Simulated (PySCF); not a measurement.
**What a change does: NMR shielding calculation on Si₂PNH₈S**

System: Si₂PNH₈S, SMILES N[SiH2]S[SiH2]P.
Method of the first run: GIAO PBE0/STO-3G NMR shielding, non-relativistic, gas phase (PySCF 2.14.0).

The geometry comes from this level: PBE0-D3(BJ)/def2-SVP. Text and figures count atoms from 1; the logs count them from 0 in places.

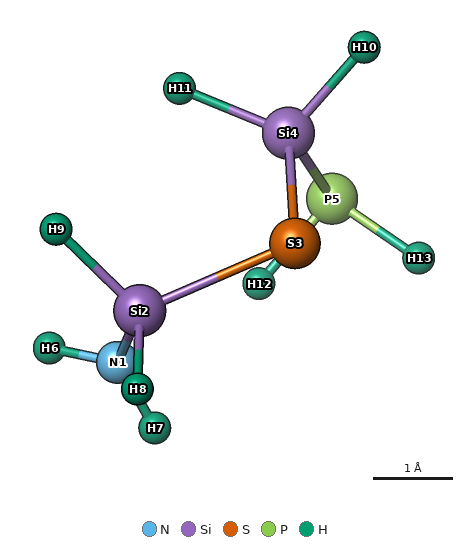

Figure 1. The input geometry (ball-and-stick view, seen at a tilt; atoms are numbered from 1 in the order of the input). Bond lengths as drawn: H–N 1.01 Å, H–P 1.43 Å, H–Si 1.49 to 1.50 Å, N–Si 1.72 Å, P–Si 2.26 Å and S–Si 2.15 to 2.16 Å.

### Input file, the first run
```
{"job": {"kind": "nmr", "xc": "PBE0", "basis": "STO-3G", "pop": true}, "charge": 0, "multiplicity": 1}
N      1.592187     0.461328    -0.805925
Si     1.633872    -0.420197     0.675002
S     -0.129646    -0.097585     1.865252
Si    -1.620672    -0.685309     0.423860
P     -2.292685     0.928831    -1.005570
H      1.848630     0.023724    -1.682096
H      1.662576     1.471288    -0.842068
H      2.731968    -0.032623     1.609408
H      1.766638    -1.850834     0.275113
H     -2.801157    -1.134742     1.217272
H     -1.104270    -1.826810    -0.392420
H     -0.942678     1.223268    -1.365141
H     -2.336500     1.926566     0.016010
```

The first line tells a small driver script what to run in PySCF; the rest is the geometry in Å.

Command:
```bash
OMP_NUM_THREADS=1 python <driver script> task.json out
```

Hardware: 1 CPU thread, shared host.

### Output (the first run)
```
coarse grid: 12520 points
cycle   1  E = -1361.8227315337  dE = -4.327e-01  |g| = 5.132e-01  |ddm| = 4.179e+00
cycle   2  E = -1361.8457208079  dE = -2.299e-02  |g| = 4.665e-01  |ddm| = 1.654e+00
cycle   3  E = -1361.9246618380  dE = -7.894e-02  |g| = 1.442e-02  |ddm| = 8.091e-01
cycle   4  E = -1361.9247503651  dE = -8.853e-05  |g| = 6.163e-03  |ddm| = 4.162e-02
cycle   5  E = -1361.9247665206  dE = -1.616e-05  |g| = 1.358e-03  |ddm| = 1.430e-02
cycle   6  E = -1361.9247673495  dE = -8.289e-07  |g| = 3.783e-04  |ddm| = 3.691e-03
final grid: 101496 points
cycle   7  E = -1361.8830341562  dE = -4.856e-06  |g| = 3.967e-03  |ddm| = 1.450e-02
cycle   8  E = -1361.8830346589  dE = -5.027e-07  |g| = 3.851e-03  |ddm| = 1.333e-02
cycle   9  E = -1361.8830398969  dE = -5.238e-06  |g| = 2.156e-04  |ddm| = 6.584e-03
cycle  10  E = -1361.8830399170  dE = -2.014e-08  |g| = 2.495e-05  |ddm| = 4.452e-04
cycle  11  E = -1361.8830399173  dE = -2.710e-10  |g| = 8.996e-06  |ddm| = 7.440e-05
converged SCF energy = -1361.8830399173

GIAO shielding tensors (ppm)
atom      isotropic    diamagn.    paramagn.     s11        s22        s33       span
  0 N      335.436     316.156      19.280    296.176    307.644    402.488    106.312
  1 Si     533.137     869.885    -336.748    452.577    552.998    593.835    141.257
  2 S     1005.596    1047.705     -42.109    984.227    996.588   1035.974     51.747
  3 Si     526.280     872.101    -345.821    435.503    548.131    595.206    159.703
  4 P      723.690     956.125    -232.435    690.072    720.997    760.003     69.931
  5 H       34.190      32.619       1.571     25.269     29.723     47.577     22.308
  6 H       34.523      32.690       1.833     26.116     30.550     46.903     20.787
  7 H       30.137      30.582      -0.445     25.146     27.427     37.838     12.692
  8 H       30.479      32.599      -2.120     26.725     27.623     37.090     10.365
  9 H       30.591      30.504       0.087     25.766     28.001     38.006     12.240
 10 H       30.783      33.928      -3.145     26.633     29.184     36.532      9.899
 11 H       32.199      35.361      -3.162     25.390     31.342     39.866     14.476
 12 H       32.481      32.751      -0.270     27.612     30.119     39.711     12.099
```

For the second run the input was changed thus:
```diff
-"basis": "STO-3G"
+"basis": "6-31G"
```

How does the second run compare with the first run?

The total energy of the second run is 9712.3 kcal/mol lower, which measures the change of settings and not a stability. The HOMO goes from −3.18 to −6.97 eV. The LUMO goes from 5.21 to −0.08 eV. The dipole moment goes from 1.85 to 3.22 D. Of all shieldings, the largest change is that of S3, by −237.9 ppm. The SCF takes 12 iterations against 11. The basis functions go from 49 to 77.

### Output (the second run)
```
coarse grid: 12520 points
cycle   1  E = -1377.3782865766  dE =  2.950e-01  |g| = 4.463e-01  |ddm| = 3.331e+00
cycle   2  E = -1377.3555452354  dE =  2.274e-02  |g| = 5.571e-01  |ddm| = 1.354e+00
cycle   3  E = -1377.4371598507  dE = -8.161e-02  |g| = 5.249e-02  |ddm| = 7.433e-01
cycle   4  E = -1377.4379067180  dE = -7.469e-04  |g| = 1.980e-02  |ddm| = 1.092e-01
cycle   5  E = -1377.4380294975  dE = -1.228e-04  |g| = 4.035e-03  |ddm| = 3.487e-02
cycle   6  E = -1377.4380354563  dE = -5.959e-06  |g| = 1.240e-03  |ddm| = 9.686e-03
final grid: 101496 points
cycle   7  E = -1377.3606211817  dE = -8.547e-06  |g| = 6.634e-03  |ddm| = 2.648e-02
cycle   8  E = -1377.3606098630  dE =  1.132e-05  |g| = 9.568e-03  |ddm| = 1.950e-02
cycle   9  E = -1377.3606330599  dE = -2.320e-05  |g| = 6.175e-04  |ddm| = 1.129e-02
cycle  10  E = -1377.3606331938  dE = -1.340e-07  |g| = 6.903e-05  |ddm| = 1.162e-03
cycle  11  E = -1377.3606331956  dE = -1.747e-09  |g| = 2.632e-05  |ddm| = 2.174e-04
cycle  12  E = -1377.3606331959  dE = -3.206e-10  |g| = 4.494e-06  |ddm| = 6.859e-05
converged SCF energy = -1377.3606331959

GIAO shielding tensors (ppm)
atom      isotropic    diamagn.    paramagn.     s11        s22        s33       span
  0 N      255.771     324.117     -68.346    229.499    262.285    275.529     46.031
  1 Si     435.210     879.175    -443.965    371.125    454.343    480.161    109.037
  2 S      767.681    1058.290    -290.609    678.342    751.567    873.133    194.791
  3 Si     433.256     880.205    -446.949    347.051    452.643    500.074    153.023
  4 P      589.833     967.670    -377.837    564.047    586.682    618.770     54.724
  5 H       32.547      30.952       1.594     25.696     27.104     44.840     19.144
  6 H       33.228      30.940       2.288     26.671     28.824     44.189     17.518
  7 H       27.134      28.448      -1.314     21.676     24.949     34.778     13.101
  8 H       27.642      28.903      -1.261     23.667     25.528     33.731     10.064
  9 H       27.766      29.502      -1.736     22.728     25.846     34.725     11.997
 10 H       27.976      29.273      -1.296     23.779     27.052     33.099      9.319
 11 H       30.228      30.508      -0.280     23.728     29.352     37.605     13.877
 12 H       30.782      30.922      -0.140     26.718     28.369     37.259     10.541
```

### The two runs side by side

```tsv
quantity	the first run	the second run
outcome	converged	converged
total energy (hartree)	−1361.883040	−1377.360633
HOMO (eV)	−3.18	−6.97
LUMO (eV)	5.21	−0.08
dipole moment (D)	1.85	3.22
shielding of N1 (ppm)	335.4	255.8
shielding of Si2 (ppm)	533.1	435.2
shielding of S3 (ppm)	1005.6	767.7
shielding of Si4 (ppm)	526.3	433.3
shielding of P5 (ppm)	723.7	589.8
shielding of H8 (ppm)	30.1	27.1
shielding of H9 (ppm)	30.5	27.6
SCF iterations	11	12
basis functions	49	77
wall time (shared host)	4.1 s	8.3 s
```

Hardware used for the timed runs behind this: one thread of Arm Neoverse V2. The machines were shared with other jobs.
